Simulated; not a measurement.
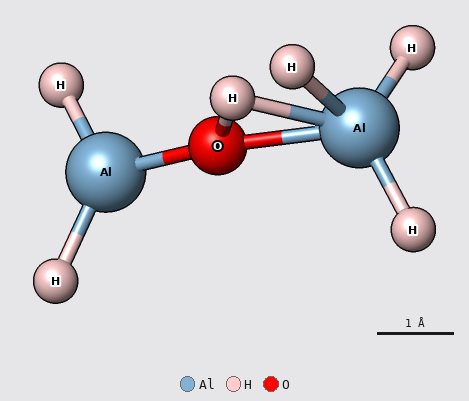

Figure 1. The starting structure (ball-and-stick view, seen at a tilt). Sticks mark near contacts. Bond lengths as drawn: Al–H 1.59 to 1.82 Å, Al–O 1.76 to 1.92 Å and H–O 1.19 Å.

Molecular dynamics, with input and output: Al$_{2}$H$_{6}$O (part 1 of 4)

- system: Al$_{2}$H$_{6}$O
- method: RKS revPBE-D4/def2-SVP

It belongs to a series of runs on one base structure; here: dynamics from the highest image of the converged band.

## The input
```yaml
crystal:
  periodic: [false, false, false]
  atoms:
    - { symbol: Al, position_ang: [0.139931, -0.019288, -0.026536] }
    - { symbol: H, position_ang: [-0.139176, -0.188549, 1.70832] }
    - { symbol: H, position_ang: [1.686338, 0.208218, -0.359407] }
    - { symbol: H, position_ang: [-1.04258, 0.792208, -0.733456] }
    - { symbol: O, position_ang: [-0.305237, -1.859055, 0.269997] }
    - { symbol: Al, position_ang: [-0.795921, -3.513988, -0.047332] }
    - { symbol: H, position_ang: [0.352253, -4.613399, -0.142252] }
    - { symbol: H, position_ang: [-2.354686, -3.804644, -0.200678] }
    - { symbol: H, position_ang: [-0.311922, -1.211303, 1.272045] }
basis:
  gaussian: { orbitals: def2-SVP }
hamiltonian:
  xc: revpbe
  dispersion: d4
md:
  timestep: 0.5
  n_steps: 198
  ensemble: nve
  temperature: 300.0
  initial_velocities: maxwell_boltzmann
  seed: 2244
```

Machine: 1 thread of AMD EPYC (Zen 3), 64 GiB of memory available, shared host.

Run as:
```bash
dft run input.yaml --threads 1 --pin off --max-ram 2048MiB --backend cpu --events-out ev --progress --plain --runs-dir out
```

## What the program printed
```
Engine: dft, x86_64-unknown-linux-gnu
Functional definition: revPBE
  parameter kappa = 1.245
  parameter beta = 0.06672455060314922
  exchange = pbe_x(kappa = kappa, mu = beta*pi^2/3)
  correlation = pbe_c(beta = beta)
877 factors; their error is unknown
mean field evaluation 1: about -15323.0900 eV, gradient 5.6e1 eV
mean field evaluation 2: about -15280.3452 eV, gradient 1.5e2 eV
mean field evaluation 4: about -15329.3605 eV, gradient 4.8e0 eV
mean field evaluation 8: about -15329.4491 eV, gradient 3.9e-2 eV
mean field evaluation 16: about -15329.4082 eV, gradient 2.9e-5 eV
mean field -15329.40818530 eV, -563.3453601636 hartree, gradient 2.9e-5 eV, S^2 0.000000; 0 other end points of the search recorded, 0 dependent functions left out
the calculation of the forces begins
reference -15329.40824526 eV, -563.3453623670 hartree; 20, 20 occupied and 60, 60 virtual orbitals, 877 factors
md step     0: t =     0.00 fs  T =   300.0 K  F+E_penalty+E_count = -15329.81234418 eV  E_kin = 0.271446 eV  conserved = -15329.54089818 eV  (23 SCF iters)
these checks for a lower state are left out or cut short: starts, cluster_reference, orbital_swaps, neighbouring_geometries, increment
877 factors; their error is unknown
mean field -15329.40667801 eV, -563.3453047717 hartree, gradient 7.2e-6 eV, S^2 0.000000; 0 other end points of the search recorded, 0 dependent functions left out
the calculation of the forces begins
reference -15329.40673801 eV, -563.3453069769 hartree; 20, 20 occupied and 60, 60 virtual orbitals, 877 factors
md step     1: t =     0.50 fs  T =   298.1 K  F+E_penalty+E_count = -15329.81057086 eV  E_kin = 0.269684 eV  conserved = -15329.54088646 eV  (27 SCF iters, 3 dispersion substeps)
[... from here on the SCF iterations and repeated set-up lines of each step are left out, up to the last step ...]
md step     2: t =     1.00 fs  T =   292.4 K  F+E_penalty+E_count = -15329.80541033 eV  E_kin = 0.264551 eV  conserved = -15329.54085980 eV  (27 SCF iters, 3 dispersion substeps)
md step     3: t =     1.50 fs  T =   283.4 K  F+E_penalty+E_count = -15329.79726956 eV  E_kin = 0.256449 eV  conserved = -15329.54082069 eV  (27 SCF iters, 3 dispersion substeps)
md step     4: t =     2.00 fs  T =   271.9 K  F+E_penalty+E_count = -15329.78675089 eV  E_kin = 0.245978 eV  conserved = -15329.54077336 eV  (27 SCF iters, 3 dispersion substeps)
md step     5: t =     2.50 fs  T =   258.5 K  F+E_penalty+E_count = -15329.77459044 eV  E_kin = 0.233868 eV  conserved = -15329.54072234 eV  (27 SCF iters, 3 dispersion substeps)
md step     6: t =     3.00 fs  T =   244.2 K  F+E_penalty+E_count = -15329.76158614 eV  E_kin = 0.220914 eV  conserved = -15329.54067225 eV  (27 SCF iters, 3 dispersion substeps)
md step     7: t =     3.50 fs  T =   229.8 K  F+E_penalty+E_count = -15329.74852384 eV  E_kin = 0.207896 eV  conserved = -15329.54062749 eV  (27 SCF iters, 3 dispersion substeps)
md step     8: t =     4.00 fs  T =   216.1 K  F+E_penalty+E_count = -15329.73611052 eV  E_kin = 0.195519 eV  conserved = -15329.54059124 eV  (27 SCF iters, 3 dispersion substeps)
md step     9: t =     4.50 fs  T =   203.8 K  F+E_penalty+E_count = -15329.72492451 eV  E_kin = 0.184360 eV  conserved = -15329.54056498 eV  (27 SCF iters, 3 dispersion substeps)
md step    10: t =     5.00 fs  T =   193.2 K  F+E_penalty+E_count = -15329.71538851 eV  E_kin = 0.174839 eV  conserved = -15329.54054951 eV  (27 SCF iters, 3 dispersion substeps)
md step    11: t =     5.50 fs  T =   184.8 K  F+E_penalty+E_count = -15329.70776193 eV  E_kin = 0.167219 eV  conserved = -15329.54054316 eV  (27 SCF iters, 3 dispersion substeps)
md step    12: t =     6.00 fs  T =   178.6 K  F+E_penalty+E_count = -15329.70215668 eV  E_kin = 0.161612 eV  conserved = -15329.54054468 eV  (27 SCF iters, 3 dispersion substeps)
md step    13: t =     6.50 fs  T =   174.6 K  F+E_penalty+E_count = -15329.69856066 eV  E_kin = 0.158008 eV  conserved = -15329.54055231 eV  (27 SCF iters, 3 dispersion substeps)
md step    14: t =     7.00 fs  T =   172.7 K  F+E_penalty+E_count = -15329.69686627 eV  E_kin = 0.156302 eV  conserved = -15329.54056472 eV  (27 SCF iters, 3 dispersion substeps)
md step    15: t =     7.50 fs  T =   172.8 K  F+E_penalty+E_count = -15329.69689236 eV  E_kin = 0.156311 eV  conserved = -15329.54058155 eV  (27 SCF iters, 3 dispersion substeps)
md step    16: t =     8.00 fs  T =   174.4 K  F+E_penalty+E_count = -15329.69839221 eV  E_kin = 0.157789 eV  conserved = -15329.54060365 eV  (27 SCF iters, 3 dispersion substeps)
md step    17: t =     8.50 fs  T =   177.3 K  F+E_penalty+E_count = -15329.70104362 eV  E_kin = 0.160411 eV  conserved = -15329.54063303 eV  (24 SCF iters, 3 dispersion substeps)
md step    18: t =     9.00 fs  T =   181.0 K  F+E_penalty+E_count = -15329.70442572 eV  E_kin = 0.163754 eV  conserved = -15329.54067207 eV  (27 SCF iters, 3 dispersion substeps)
md step    19: t =     9.50 fs  T =   184.9 K  F+E_penalty+E_count = -15329.70800629 eV  E_kin = 0.167285 eV  conserved = -15329.54072154 eV  (27 SCF iters, 3 dispersion substeps)
md step    20: t =    10.00 fs  T =   188.3 K  F+E_penalty+E_count = -15329.71118160 eV  E_kin = 0.170403 eV  conserved = -15329.54077814 eV  (27 SCF iters, 3 dispersion substeps)
md step    21: t =    10.50 fs  T =   190.7 K  F+E_penalty+E_count = -15329.71337885 eV  E_kin = 0.172546 eV  conserved = -15329.54083323 eV  (27 SCF iters, 3 dispersion substeps)
md step    22: t =    11.00 fs  T =   191.5 K  F+E_penalty+E_count = -15329.71415777 eV  E_kin = 0.173287 eV  conserved = -15329.54087115 eV  (27 SCF iters, 3 dispersion substeps)
md step    23: t =    11.50 fs  T =   190.6 K  F+E_penalty+E_count = -15329.71335110 eV  E_kin = 0.172485 eV  conserved = -15329.54086600 eV  (26 SCF iters, 3 dispersion substeps)
md step    24: t =    12.00 fs  T =   188.6 K  F+E_penalty+E_count = -15329.71142580 eV  E_kin = 0.170636 eV  conserved = -15329.54078981 eV  (26 SCF iters, 3 dispersion substeps)
md step    25: t =    12.50 fs  T =   187.1 K  F+E_penalty+E_count = -15329.70992786 eV  E_kin = 0.169294 eV  conserved = -15329.54063350 eV  (26 SCF iters, 3 dispersion substeps)
md step    26: t =    13.00 fs  T =   189.1 K  F+E_penalty+E_count = -15329.71157089 eV  E_kin = 0.171139 eV  conserved = -15329.54043218 eV  (26 SCF iters, 3 dispersion substeps)
md step    27: t =    13.50 fs  T =   198.2 K  F+E_penalty+E_count = -15329.71961866 eV  E_kin = 0.179347 eV  conserved = -15329.54027213 eV  (27 SCF iters, 3 dispersion substeps)
md step    28: t =    14.00 fs  T =   216.9 K  F+E_penalty+E_count = -15329.73655251 eV  E_kin = 0.196300 eV  conserved = -15329.54025269 eV  (26 SCF iters, 3 dispersion substeps)
md step    29: t =    14.50 fs  T =   245.6 K  F+E_penalty+E_count = -15329.76261874 eV  E_kin = 0.222203 eV  conserved = -15329.54041544 eV  (27 SCF iters, 3 dispersion substeps)
md step    30: t =    15.00 fs  T =   281.3 K  F+E_penalty+E_count = -15329.79525887 eV  E_kin = 0.254555 eV  conserved = -15329.54070400 eV  (26 SCF iters, 3 dispersion substeps)
md step    31: t =    15.50 fs  T =   319.4 K  F+E_penalty+E_count = -15329.82997785 eV  E_kin = 0.288980 eV  conserved = -15329.54099751 eV  (26 SCF iters, 3 dispersion substeps)
md step    32: t =    16.00 fs  T =   354.7 K  F+E_penalty+E_count = -15329.86216540 eV  E_kin = 0.320978 eV  conserved = -15329.54118729 eV  (26 SCF iters, 3 dispersion substeps)
md step    33: t =    16.50 fs  T =   384.1 K  F+E_penalty+E_count = -15329.88878954 eV  E_kin = 0.347563 eV  conserved = -15329.54122674 eV  (27 SCF iters, 3 dispersion substeps)
md step    34: t =    17.00 fs  T =   406.8 K  F+E_penalty+E_count = -15329.90922200 eV  E_kin = 0.368089 eV  conserved = -15329.54113259 eV  (27 SCF iters, 3 dispersion substeps)
md step    35: t =    17.50 fs  T =   424.5 K  F+E_penalty+E_count = -15329.92510085 eV  E_kin = 0.384140 eV  conserved = -15329.54096065 eV  (27 SCF iters, 3 dispersion substeps)
md step    36: t =    18.00 fs  T =   440.6 K  F+E_penalty+E_count = -15329.93940425 eV  E_kin = 0.398624 eV  conserved = -15329.54077996 eV  (25 SCF iters, 3 dispersion substeps)
md step    37: t =    18.50 fs  T =   458.0 K  F+E_penalty+E_count = -15329.95503953 eV  E_kin = 0.414401 eV  conserved = -15329.54063807 eV  (27 SCF iters, 3 dispersion substeps)
md step    38: t =    19.00 fs  T =   478.9 K  F+E_penalty+E_count = -15329.97383016 eV  E_kin = 0.433290 eV  conserved = -15329.54053994 eV  (27 SCF iters, 3 dispersion substeps)
md step    39: t =    19.50 fs  T =   504.1 K  F+E_penalty+E_count = -15329.99663804 eV  E_kin = 0.456162 eV  conserved = -15329.54047622 eV  (27 SCF iters, 3 dispersion substeps)
md step    40: t =    20.00 fs  T =   534.3 K  F+E_penalty+E_count = -15330.02393238 eV  E_kin = 0.483481 eV  conserved = -15329.54045117 eV  (27 SCF iters, 3 dispersion substeps)
md step    41: t =    20.50 fs  T =   569.8 K  F+E_penalty+E_count = -15330.05600841 eV  E_kin = 0.515532 eV  conserved = -15329.54047674 eV  (27 SCF iters, 3 dispersion substeps)
md step    42: t =    21.00 fs  T =   610.6 K  F+E_penalty+E_count = -15330.09305672 eV  E_kin = 0.552468 eV  conserved = -15329.54058856 eV  (27 SCF iters, 3 dispersion substeps)
md step    43: t =    21.50 fs  T =   656.1 K  F+E_penalty+E_count = -15330.13452990 eV  E_kin = 0.593642 eV  conserved = -15329.54088828 eV  (28 SCF iters, 3 dispersion substeps)
md step    44: t =    22.00 fs  T =   702.1 K  F+E_penalty+E_count = -15330.17666922 eV  E_kin = 0.635260 eV  conserved = -15329.54140884 eV  (27 SCF iters, 3 dispersion substeps)
md step    45: t =    22.50 fs  T =   740.3 K  F+E_penalty+E_count = -15330.21176875 eV  E_kin = 0.669840 eV  conserved = -15329.54192907 eV  (26 SCF iters, 3 dispersion substeps)
md step    46: t =    23.00 fs  T =   763.2 K  F+E_penalty+E_count = -15330.23257996 eV  E_kin = 0.690534 eV  conserved = -15329.54204548 eV  (26 SCF iters, 3 dispersion substeps)
md step    47: t =    23.50 fs  T =   770.7 K  F+E_penalty+E_count = -15330.23876849 eV  E_kin = 0.697327 eV  conserved = -15329.54144116 eV  (26 SCF iters, 3 dispersion substeps)
md step    48: t =    24.00 fs  T =   774.1 K  F+E_penalty+E_count = -15330.24081039 eV  E_kin = 0.700437 eV  conserved = -15329.54037307 eV  (27 SCF iters, 3 dispersion substeps)
md step    49: t =    24.50 fs  T =   790.7 K  F+E_penalty+E_count = -15330.25521996 eV  E_kin = 0.715442 eV  conserved = -15329.53977831 eV  (27 SCF iters, 3 dispersion substeps)
md step    50: t =    25.00 fs  T =   829.4 K  F+E_penalty+E_count = -15330.29079645 eV  E_kin = 0.750472 eV  conserved = -15329.54032481 eV  (28 SCF iters, 3 dispersion substeps)
md step    51: t =    25.50 fs  T =   881.8 K  F+E_penalty+E_count = -15330.33936723 eV  E_kin = 0.797857 eV  conserved = -15329.54151051 eV  (27 SCF iters, 3 dispersion substeps)
md step    52: t =    26.00 fs  T =   929.0 K  F+E_penalty+E_count = -15330.38291805 eV  E_kin = 0.840605 eV  conserved = -15329.54231326 eV  (27 SCF iters, 3 dispersion substeps)
md step    53: t =    26.50 fs  T =   957.4 K  F+E_penalty+E_count = -15330.40854332 eV  E_kin = 0.866245 eV  conserved = -15329.54229800 eV  (27 SCF iters, 3 dispersion substeps)
md step    54: t =    27.00 fs  T =   966.0 K  F+E_penalty+E_count = -15330.41581794 eV  E_kin = 0.874092 eV  conserved = -15329.54172630 eV  (27 SCF iters, 3 dispersion substeps)
md step    55: t =    27.50 fs  T =   964.4 K  F+E_penalty+E_count = -15330.41370988 eV  E_kin = 0.872615 eV  conserved = -15329.54109494 eV  (26 SCF iters, 3 dispersion substeps)
md step    56: t =    28.00 fs  T =   963.1 K  F+E_penalty+E_count = -15330.41221106 eV  E_kin = 0.871463 eV  conserved = -15329.54074807 eV  (27 SCF iters, 3 dispersion substeps)
md step    57: t =    28.50 fs  T =   967.1 K  F+E_penalty+E_count = -15330.41572173 eV  E_kin = 0.875091 eV  conserved = -15329.54063063 eV  (27 SCF iters, 3 dispersion substeps)
md step    58: t =    29.00 fs  T =   977.0 K  F+E_penalty+E_count = -15330.42457962 eV  E_kin = 0.884005 eV  conserved = -15329.54057458 eV  (27 SCF iters, 3 dispersion substeps)
md step    59: t =    29.50 fs  T =   992.9 K  F+E_penalty+E_count = -15330.43892504 eV  E_kin = 0.898370 eV  conserved = -15329.54055538 eV  (28 SCF iters, 3 dispersion substeps)
md step    60: t =    30.00 fs  T =  1015.4 K  F+E_penalty+E_count = -15330.45935265 eV  E_kin = 0.918769 eV  conserved = -15329.54058381 eV  (26 SCF iters, 3 dispersion substeps)
md step    61: t =    30.50 fs  T =  1045.5 K  F+E_penalty+E_count = -15330.48674181 eV  E_kin = 0.945976 eV  conserved = -15329.54076568 eV  (27 SCF iters, 3 dispersion substeps)
md step    62: t =    31.00 fs  T =  1081.4 K  F+E_penalty+E_count = -15330.51975807 eV  E_kin = 0.978433 eV  conserved = -15329.54132517 eV  (27 SCF iters, 3 dispersion substeps)
md step    63: t =    31.50 fs  T =  1114.0 K  F+E_penalty+E_count = -15330.55005967 eV  E_kin = 1.007945 eV  conserved = -15329.54211496 eV  (26 SCF iters, 3 dispersion substeps)
md step    64: t =    32.00 fs  T =  1130.3 K  F+E_penalty+E_count = -15330.56526419 eV  E_kin = 1.022707 eV  conserved = -15329.54255729 eV  (26 SCF iters, 3 dispersion substeps)
md step    65: t =    32.50 fs  T =  1124.2 K  F+E_penalty+E_count = -15330.55930175 eV  E_kin = 1.017234 eV  conserved = -15329.54206798 eV  (26 SCF iters, 3 dispersion substeps)
md step    66: t =    33.00 fs  T =  1105.3 K  F+E_penalty+E_count = -15330.54078833 eV  E_kin = 1.000076 eV  conserved = -15329.54071271 eV  (27 SCF iters, 3 dispersion substeps)
md step    67: t =    33.50 fs  T =  1095.2 K  F+E_penalty+E_count = -15330.53061527 eV  E_kin = 0.990978 eV  conserved = -15329.53963724 eV  (25 SCF iters, 3 dispersion substeps)
md step    68: t =    34.00 fs  T =  1110.3 K  F+E_penalty+E_count = -15330.54466155 eV  E_kin = 1.004642 eV  conserved = -15329.54001985 eV  (26 SCF iters, 3 dispersion substeps)
md step    69: t =    34.50 fs  T =  1144.8 K  F+E_penalty+E_count = -15330.57729503 eV  E_kin = 1.035835 eV  conserved = -15329.54146005 eV  (25 SCF iters, 3 dispersion substeps)
md step    70: t =    35.00 fs  T =  1176.4 K  F+E_penalty+E_count = -15330.60693555 eV  E_kin = 1.064386 eV  conserved = -15329.54254937 eV  (25 SCF iters, 3 dispersion substeps)
md step    71: t =    35.50 fs  T =  1186.6 K  F+E_penalty+E_count = -15330.61624863 eV  E_kin = 1.073655 eV  conserved = -15329.54259338 eV  (25 SCF iters, 3 dispersion substeps)
md step    72: t =    36.00 fs  T =  1173.2 K  F+E_penalty+E_count = -15330.60348038 eV  E_kin = 1.061574 eV  conserved = -15329.54190635 eV  (26 SCF iters, 3 dispersion substeps)
md step    73: t =    36.50 fs  T =  1147.0 K  F+E_penalty+E_count = -15330.57893364 eV  E_kin = 1.037816 eV  conserved = -15329.54111757 eV  (26 SCF iters, 3 dispersion substeps)
md step    74: t =    37.00 fs  T =  1120.9 K  F+E_penalty+E_count = -15330.55480556 eV  E_kin = 1.014175 eV  conserved = -15329.54063006 eV  (25 SCF iters, 3 dispersion substeps)
md step    75: t =    37.50 fs  T =  1102.1 K  F+E_penalty+E_count = -15330.53765112 eV  E_kin = 0.997234 eV  conserved = -15329.54041676 eV  (24 SCF iters, 3 dispersion substeps)
md step    76: t =    38.00 fs  T =  1093.2 K  F+E_penalty+E_count = -15330.52950957 eV  E_kin = 0.989156 eV  conserved = -15329.54035342 eV  (26 SCF iters, 3 dispersion substeps)
md step    77: t =    38.50 fs  T =  1095.1 K  F+E_penalty+E_count = -15330.53126714 eV  E_kin = 0.990827 eV  conserved = -15329.54043978 eV  (26 SCF iters, 3 dispersion substeps)
md step    78: t =    39.00 fs  T =  1107.4 K  F+E_penalty+E_count = -15330.54278709 eV  E_kin = 1.002000 eV  conserved = -15329.54078742 eV  (25 SCF iters, 3 dispersion substeps)
md step    79: t =    39.50 fs  T =  1125.5 K  F+E_penalty+E_count = -15330.55992715 eV  E_kin = 1.018419 eV  conserved = -15329.54150781 eV  (25 SCF iters, 3 dispersion substeps)
md step    80: t =    40.00 fs  T =  1137.7 K  F+E_penalty+E_count = -15330.57169278 eV  E_kin = 1.029377 eV  conserved = -15329.54231581 eV  (24 SCF iters, 3 dispersion substeps)
md step    81: t =    40.50 fs  T =  1130.7 K  F+E_penalty+E_count = -15330.56569593 eV  E_kin = 1.023114 eV  conserved = -15329.54258186 eV  (25 SCF iters, 3 dispersion substeps)
md step    82: t =    41.00 fs  T =  1102.0 K  F+E_penalty+E_count = -15330.53885712 eV  E_kin = 0.997068 eV  conserved = -15329.54178906 eV  (26 SCF iters, 3 dispersion substeps)
md step    83: t =    41.50 fs  T =  1065.4 K  F+E_penalty+E_count = -15330.50430587 eV  E_kin = 0.964021 eV  conserved = -15329.54028528 eV  (26 SCF iters, 3 dispersion substeps)
md step    84: t =    42.00 fs  T =  1044.8 K  F+E_penalty+E_count = -15330.48480094 eV  E_kin = 0.945327 eV  conserved = -15329.53947400 eV  (26 SCF iters, 3 dispersion substeps)
md step    85: t =    42.50 fs  T =  1052.1 K  F+E_penalty+E_count = -15330.49220962 eV  E_kin = 0.951932 eV  conserved = -15329.54027811 eV  (26 SCF iters, 3 dispersion substeps)
md step    86: t =    43.00 fs  T =  1075.2 K  F+E_penalty+E_count = -15330.51471607 eV  E_kin = 0.972893 eV  conserved = -15329.54182265 eV  (25 SCF iters, 3 dispersion substeps)
md step    87: t =    43.50 fs  T =  1090.0 K  F+E_penalty+E_count = -15330.52895188 eV  E_kin = 0.986270 eV  conserved = -15329.54268177 eV  (25 SCF iters, 3 dispersion substeps)
md step    88: t =    44.00 fs  T =  1081.2 K  F+E_penalty+E_count = -15330.52076984 eV  E_kin = 0.978309 eV  conserved = -15329.54246067 eV  (25 SCF iters, 3 dispersion substeps)
md step    89: t =    44.50 fs  T =  1050.8 K  F+E_penalty+E_count = -15330.49242999 eV  E_kin = 0.950778 eV  conserved = -15329.54165201 eV  (26 SCF iters, 3 dispersion substeps)
md step    90: t =    45.00 fs  T =  1011.5 K  F+E_penalty+E_count = -15330.45606061 eV  E_kin = 0.915186 eV  conserved = -15329.54087423 eV  (25 SCF iters, 3 dispersion substeps)
md step    91: t =    45.50 fs  T =   975.9 K  F+E_penalty+E_count = -15330.42339410 eV  E_kin = 0.882969 eV  conserved = -15329.54042481 eV  (26 SCF iters, 3 dispersion substeps)
md step    92: t =    46.00 fs  T =   950.7 K  F+E_penalty+E_count = -15330.40042568 eV  E_kin = 0.860174 eV  conserved = -15329.54025167 eV  (25 SCF iters, 3 dispersion substeps)
md step    93: t =    46.50 fs  T =   938.2 K  F+E_penalty+E_count = -15330.38918945 eV  E_kin = 0.848890 eV  conserved = -15329.54029914 eV  (26 SCF iters, 3 dispersion substeps)
md step    94: t =    47.00 fs  T =   938.1 K  F+E_penalty+E_count = -15330.38946310 eV  E_kin = 0.848851 eV  conserved = -15329.54061230 eV  (25 SCF iters, 3 dispersion substeps)
md step    95: t =    47.50 fs  T =   946.2 K  F+E_penalty+E_count = -15330.39744059 eV  E_kin = 0.856161 eV  conserved = -15329.54127953 eV  (26 SCF iters, 3 dispersion substeps)
md step    96: t =    48.00 fs  T =   951.7 K  F+E_penalty+E_count = -15330.40321155 eV  E_kin = 0.861093 eV  conserved = -15329.54211837 eV  (26 SCF iters, 3 dispersion substeps)
md step    97: t =    48.50 fs  T =   941.0 K  F+E_penalty+E_count = -15330.39397792 eV  E_kin = 0.851410 eV  conserved = -15329.54256802 eV  (25 SCF iters, 3 dispersion substeps)
md step    98: t =    49.00 fs  T =   908.1 K  F+E_penalty+E_count = -15330.36373924 eV  E_kin = 0.821711 eV  conserved = -15329.54202792 eV  (25 SCF iters, 3 dispersion substeps)
md step    99: t =    49.50 fs  T =   863.6 K  F+E_penalty+E_count = -15330.32195018 eV  E_kin = 0.781398 eV  conserved = -15329.54055239 eV  (26 SCF iters, 3 dispersion substeps)
```

Timing: the revPBE-D4/def2-SVP dynamics run behind this (9 atoms in its input) took 8.2 min of wall time on one thread of AMD EPYC 7R43 (Zen 3). The machine was shared, and the program was a development build.
